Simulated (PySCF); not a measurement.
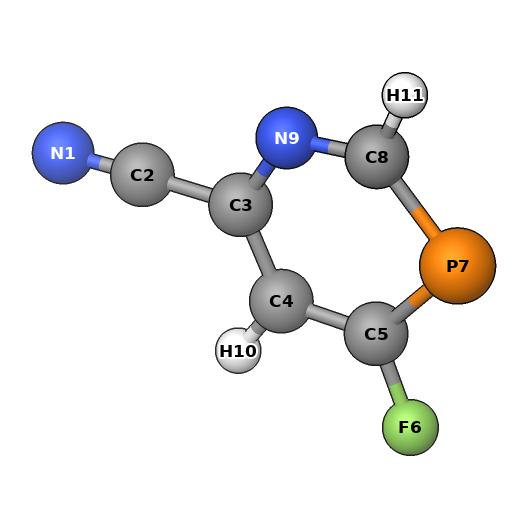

The geometry was computed by an optimisation with GFN2-xTB. No frequency run is at hand to confirm it as a minimum. Electric field gradients from the ground-state density, PBE0/pcSseg-1 (PySCF 2.14.0), non-relativistic apart from any core potentials.

Give the largest field-gradient component, the quadrupole coupling constant and the asymmetry for 14N at N1 (Q = 20.44 mb), 14N at N9 (Q = 20.44 mb).

```tsv
atom	V_zz (a.u.)	e²qQ/h (MHz)	η
N1	−1.013	−4.87	0.01
N9	−1.170	−5.62	0.32
```

The geometry is semi-empirical. Around P such bond lengths and angles can be off by a tenth of an ångström or more and by several degrees, and values that hang on the shape move with them.

Run time: the PBE0/pcSseg-1 NMR shielding run behind this (11 atoms in its input) took 52 s of wall time on one thread (processor not recorded).
